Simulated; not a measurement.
## Single-point calculation, with input and output: AsP

System: AsP (slab, 4 atoms in the cell).
Method: DFT, PBE, dispersion d4, plane waves, PAW, no spin polarisation.

Figures and captions count atoms from 1; the log counts them from 0 in places.

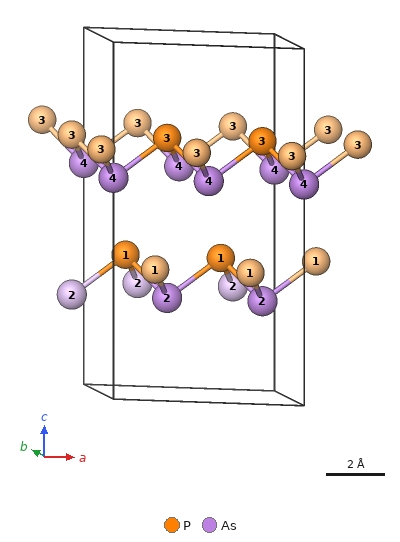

*The structure as given in the input (ball-and-stick view of the 2 × 1 repeat of the cell, with the vacuum cut short, seen slightly off an axis; neighbours outside the cell are drawn fainter; atoms are numbered from 1 in the order of the input).*

Near neighbours in the crystal (not all of them lie inside the picture): P has 3 As at 2.38 Å; As has 3 P at 2.38 Å.

**Input file**
```yaml
crystal:
  lattice:
    - [3.4237194833, 0.0, 0.0]
    - [-1.7118597417, 2.965028048, 0.0]
    - [0.0, 0.0, 20.1478163824]
  atoms:
    - { symbol: P, position: [0.3333333333, 0.6666666667, 0.2888127943] }
    - { symbol: As, position: [0.6666666667, 0.3333333333, 0.223349266] }
    - { symbol: P, position: [0.6666666667, 1.3333333333, 0.5055243544] }
    - { symbol: As, position: [1.0, 1.0, 0.4400100555] }
basis:
  ecutwfc: 420
kpoints:
  mp_grid: { grid: [9, 9, 1] }
hamiltonian:
  xc: pbe
  dispersion: d4
scf:
  occupations: { method: gaussian, width: 0.05 }
output:
  forces: true
  eigenvalues: true
efield:
  axis: 3
  dipole_correction: true
  ramp_width: 0.04
```

Launch command:
```bash
dft run input.yaml --threads 1 --pin off --max-ram 3072MiB --backend cpu --events-out ev --progress --plain --runs-dir out
```

**The program's output**
```
Engine: dft, x86_64-unknown-linux-gnu
Pseudopotentials: kind: paw
Pseudopotential: P, paw, valence charge 5, recommended cutoff 420 eV (normal), P.paw
Pseudopotential: As, paw, valence charge 15, recommended cutoff 420 eV (normal), As.paw
Functional definition: PBE
  parameter kappa = 0.804
  parameter beta = 0.06672455060314922
  exchange = pbe_x(kappa = kappa, mu = beta*pi^2/3)
  correlation = pbe_c(beta = beta)
Crystal: 4 atoms, lattice volume = 204.529 Å³
Basis set: ecut = 420 eV, 3991 PW (Γ), exchange–correlation on 48×48×270 points (8 copies of the dense FFT grid, shifted against one another)
Bands: 24, of which v1, the nominal top of the filled ones, is band 20 counted from 1 (19 counted from 0)
Symmetry: 6 space group operations
Space group: P3m1 (ITA 156), of the structure as read, at distance tolerance 5.9e-5 Å
k-points: 12 of 81 (time reversal used)
Non-local potential: P, projectors of the file, l = 0: 2, l = 1: 2, l = 2: 2
Non-local potential: As, projectors of the file, l = 0: 2, l = 1: 2, l = 2: 3, l = 3: 1
PAW form: soft (Blöchl's): semilocal exchange-correlation on the pseudo side does not see the compensation charge
PAW one-centre angular grid: P, 110 points (default); XC on 64 Gauss nodes
PAW one-centre angular grid: As, 590 points (default); XC on 64 Gauss nodes
Initial density: superposition of atomic densities (neutral atoms: chi_scale 0, normalization atom), corrected by the library's trained network
Initial wavefunctions: pseudopotential atomic-orbital guess
Functional: x = pbe(κ = 0.804, μ = 0.2195149727645171), c = pbe(β = 0.06672455060314922)
SCF iter   1: F=—  HF=-11224.587726 eV  |F-HF|=—  |Δ(HF+E_count)|=         —  Δρ=1.79e-3  dr2=9.07e-2  ethr=1.77e-3  p=-0.007 e·Å  D=-6.55e-3 V/Å  ΔV_dip=0.13 eV  dr2_dipole=4.29e-2  V_vac-E_F(+/−)=4.66/4.53 eV  ⟨swp⟩=8.5  Hψ=1602  notcnv=0
efield: sawtooth ramp at fractional position 0.8444 (placed from the atoms, in the widest stretch of the axis that holds none; the zero of the levels goes with the place), width 0.0400; the density the first Hamiltonian is built on has a dipole p = -0.007 e·Å; the dipole correction subtracts the counter field D = -6.55e-3 V/Å, which shifts the + side's vacuum level by +0.13 eV against the − side's; the planar-averaged density in the ramp window peaks in size at 5.1e-5 e/Å³
preconditioner: auto → none  [insulator: Δε(μ)=0.873 eV  Ē_g=8.565 eV  σ=0.050 eV  W_gap=1.00  n_scr=12 (ndim 8)  ℏωp=11.6 eV  f_vac=0.541  D(μ)=0.00/eV (n_scr^D=0)  ε∞_Penn≈2.8]
SCF iter   2: F=—  HF=-11224.765534 eV  |F-HF|=—  |Δ(HF+E_count)|=   1.78e-1  Δρ=7.21e-3  dr2=1.65e0  ethr=2.27e-4  p=-0.163 e·Å  D=-1.44e-1 V/Å  ΔV_dip=2.91 eV  dr2_dipole=8.72e-1  V_vac-E_F(+/−)=6.30/3.39 eV  ⟨swp⟩=4.3  Hψ=606  notcnv=0  recentre
preconditioner: auto → LDOS  [insulator: Δε(μ)=0.181 eV  Ē_g=8.374 eV  σ=0.050 eV  W_gap=0.99  n_scr=12 (ndim 8)  ℏωp=11.6 eV  f_vac=0.540  D(μ)=0.15/eV (n_scr^D=2)  ε∞_Penn≈2.9  β→1.0]
SCF iter   3: F=—  HF=-11224.577853 eV  |F-HF|=—  |Δ(HF+E_count)|=   1.88e-1  Δρ=1.03e-3  dr2=2.46e-2  ethr=2.27e-4  p=-0.025 e·Å  D=-2.22e-2 V/Å  ΔV_dip=0.45 eV  dr2_dipole=1.23e-2  V_vac-E_F(+/−)=4.86/4.42 eV  ⟨swp⟩=3.8  Hψ=561  notcnv=0
SCF iter   4: F=—  HF=-11224.574721 eV  |F-HF|=—  |Δ(HF+E_count)|=   3.13e-3  Δρ=5.54e-4  dr2=5.59e-3  ethr=6.14e-5  p=-0.044 e·Å  D=-3.91e-2 V/Å  ΔV_dip=0.79 eV  dr2_dipole=2.27e-4  V_vac-E_F(+/−)=5.04/4.25 eV  ⟨swp⟩=2.1  Hψ=425  notcnv=0
SCF iter   5: F=—  HF=-11224.574081 eV  |F-HF|=—  |Δ(HF+E_count)|=   6.40e-4  Δρ=2.71e-4  dr2=3.38e-4  ethr=1.40e-5  p=-0.046 e·Å  D=-4.11e-2 V/Å  ΔV_dip=0.83 eV  dr2_dipole=3.40e-5  V_vac-E_F(+/−)=5.10/4.27 eV  ⟨swp⟩=2.0  Hψ=339  notcnv=0
SCF iter   6: F=—  HF=-11224.574060 eV  |F-HF|=—  |Δ(HF+E_count)|=   2.05e-5  Δρ=1.13e-4  dr2=2.50e-5  ethr=8.44e-7  p=-0.048 e·Å  D=-4.22e-2 V/Å  ΔV_dip=0.85 eV  dr2_dipole=7.08e-7  V_vac-E_F(+/−)=5.11/4.26 eV  ⟨swp⟩=2.2  Hψ=381  notcnv=0
SCF iter   7: F=—  HF=-11224.574056 eV  |F-HF|=—  |Δ(HF+E_count)|=   3.98e-6  Δρ=3.06e-5  dr2=5.71e-6  ethr=6.26e-8  p=-0.048 e·Å  D=-4.23e-2 V/Å  ΔV_dip=0.85 eV  dr2_dipole=2.23e-6  V_vac-E_F(+/−)=5.12/4.26 eV  ⟨swp⟩=2.6  Hψ=523  notcnv=0
SCF iter   8: F=—  HF=-11224.574056 eV  |F-HF|=—  |Δ(HF+E_count)|=   1.50e-7  Δρ=7.65e-6  dr2=5.33e-7  ethr=1.43e-8  p=-0.048 e·Å  D=-4.22e-2 V/Å  ΔV_dip=0.85 eV  dr2_dipole=2.53e-7  V_vac-E_F(+/−)=5.11/4.26 eV  ⟨swp⟩=2.8  Hψ=473  notcnv=0
SCF iter   9: F=-11224.574056 eV  HF=-11224.574056 eV  |F-HF|=1.83e-9  |Δ(HF+E_count)|=   2.19e-9  Δρ=1.98e-6  dr2=1.34e-8  ethr=2.50e-10  p=-0.048 e·Å  D=-4.21e-2 V/Å  ΔV_dip=0.85 eV  dr2_dipole=1.08e-9  V_vac-E_F(+/−)=5.11/4.26 eV  ⟨swp⟩=7.5  Hψ=1322  notcnv=0
SCF 1 converged in 9 iterations: F = -11224.574056 eV  dr2 = 1.34e-8
  greatest PAW one-centre occupation: 0.999 electrons in one spin orbital (limit 2), on the As atom at site 3 (counted from 0), in its partial waves of l = 2
SCF converged after 9 iterations
Free energy (F): -11224.574056 eV
Harris-Foulkes:  -11224.574056 eV  (|F-HF|=1.83e-9)
Internal energy: -11224.574056 eV  (E = F + TS)
E sigma→0 (E₀):  -11224.574056 eV
Fermi energy:    0.816461 eV
Dipole field:    D = -0.042081 V/Å  (p = -0.047564 e·Å, saw-weighted, corrected)
Work function:   Φ+ = 5.1119 eV   Φ− = 4.2641 eV
Levels:          The Fermi level and band energies are counted from a zero that moves with the ramp; work functions are not
--- Per-component energies (eV) ---
  E_band       = -815.175493
  E_kinetic    = 343.402179
  E_local      = -21722.273295  (includes V_loc(G=0)·N_el)
  E_nonlocal   = -1272.704537
  E_hartree    = 10832.289113
  E_xc         = -279.919433
  E_vxc        = -277.844670  (∫ρ·V_xc dr)
  E_paw        = -4808.314077  (= ΣΔE_a)
  E_vpaw       = 450.214335  (= ΣTr[D̂ρ^β])
  E_aug_tail   = 0.000023  (compensation charges beyond the density's cutoff)
  E_efield     = 0.001001  (sawtooth field / dipole correction)
  E_vefield    = -0.553673  (∫n·V_field dr)
  E_ewald      = 5684.186499
  E_disp       = -1.241528  (pairwise vdW)
  E_smearing   = -0.000000  (= −TS)
  E_closure    = 0.000000  (closes the sum)
  Σ components = -11224.574056   (vs F -11224.574056, Δ=0.00e0)
--- Forces (eV/Å), atoms counted from 1 ---
  atom   1  P     -0.00000000    -0.00000000    -0.00241102
  atom   2  As     0.00000000     0.00000000     0.01521507
  atom   3  P      0.00000000    -0.00000000    -0.01353272
  atom   4  As     0.00000000     0.00000000     0.00072607
  max |Σ_I F_I| component: 2.60e-6 eV/Å
--- Band table (eV; the first three rows and the last of 12) ---
  k-point 0: bands = ["-35.4798", "-35.4798", "-35.4216", "-35.4216", "-35.4025", "-35.1358", "-35.1358", "-35.0809", "-35.0809", "-35.0631", "-14.3142", "-13.9251", "-7.5832", "-6.5479", "-1.5569", "-0.4405", "-0.4405", "-0.0684", "-0.0684", "0.3284", "2.4479", "3.0511", "3.3129", "3.3129"]
  k-point 1: bands = ["-35.4799", "-35.4788", "-35.4221", "-35.4217", "-35.4019", "-35.1359", "-35.1347", "-35.0814", "-35.0810", "-35.0626", "-14.1302", "-13.7415", "-7.4817", "-6.4958", "-1.8828", "-1.5711", "-1.2813", "-0.8260", "-0.4479", "0.4121", "2.6151", "3.0955", "3.7240", "3.8804"]
  k-point 2: bands = ["-35.4801", "-35.4761", "-35.4233", "-35.4220", "-35.4004", "-35.1361", "-35.1321", "-35.0826", "-35.0813", "-35.0611", "-13.5867", "-13.1995", "-7.3325", "-6.5741", "-3.7659", "-3.2472", "-1.5387", "-1.1548", "-1.1288", "0.1895", "1.8280", "2.2712", "4.2741", "4.3836"]
  k-point 11: bands = ["-35.4761", "-35.4741", "-35.4245", "-35.4243", "-35.3970", "-35.1321", "-35.1301", "-35.0838", "-35.0836", "-35.0576", "-10.4821", "-10.1441", "-9.9370", "-9.5412", "-5.3181", "-4.9590", "-2.4647", "-2.4363", "-2.1385", "-1.9015", "1.6479", "1.9924", "3.9559", "4.6391"]
```

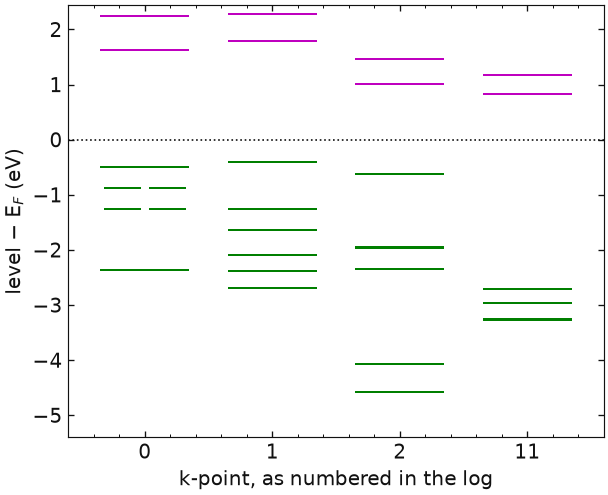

*Kohn–Sham levels near the Fermi level (dotted) at the few k-points that the log prints; levels within 0.02 eV of each other stand side by side.*

Among these points the highest filled and lowest empty levels are 1.24 eV apart; the gap on the full mesh, 0.81 eV, has an edge at a point that isn't printed.

**Summary**

| quantity | value |
| --- | --- |
| outcome | converged |
| electrons treated | 40 |
| free energy | −11224.5741 eV |
| Fermi energy | 0.816 eV |
| gap on the k-point mesh | 0.81 eV |
| largest force (length of the vector) | 0.015 eV/Å |
| hardware | 1 thread of Intel Xeon (Granite Rapids), 32 GiB of memory available, shared host |
| wall time | 3.5 s |
| peak memory | 0.41 GiB |

Settings chosen away from the usual ones: hamiltonian.dispersion set to d4 (from d3bj).
